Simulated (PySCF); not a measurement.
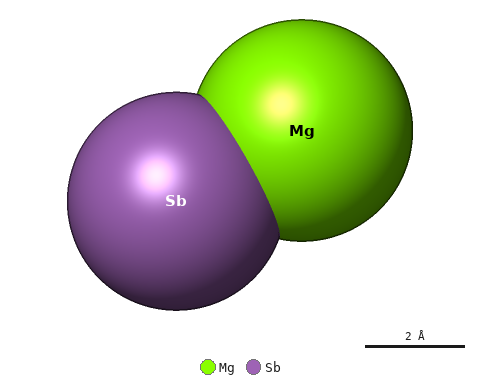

A diatomic species, drawn at its TPSS/3-21G (UKS) bond length. Charge 0, quartet. Singly occupied orbitals: π↑↑ σ↑. Program: PySCF 2.14.0; non-relativistic.

Give the equilibrium distance, the harmonic wavenumber and the dissociation energy to ground-configuration atoms with BHandHLYP/3-21G (UKS); PBE/3-21G (UKS); PBEsol/3-21G (UKS); TPSS/3-21G (UKS); r2SCAN/3-21G (UKS).

The species is MgSb.

| level | r_e (Å) | ω_e (cm⁻¹) | D_e (eV) |
| --- | --- | --- | --- |
| BHandHLYP/3-21G (UKS) | 2.954 | 180 | 0.36 |
| PBE/3-21G (UKS) | 2.950 | 191 | 0.63 |
| PBEsol/3-21G (UKS) | 2.920 | 200 | 0.73 |
| TPSS/3-21G (UKS) | 2.950 | 193 | 0.62 |
| r2SCAN/3-21G (UKS) | 2.920 | 204 | 0.64 |
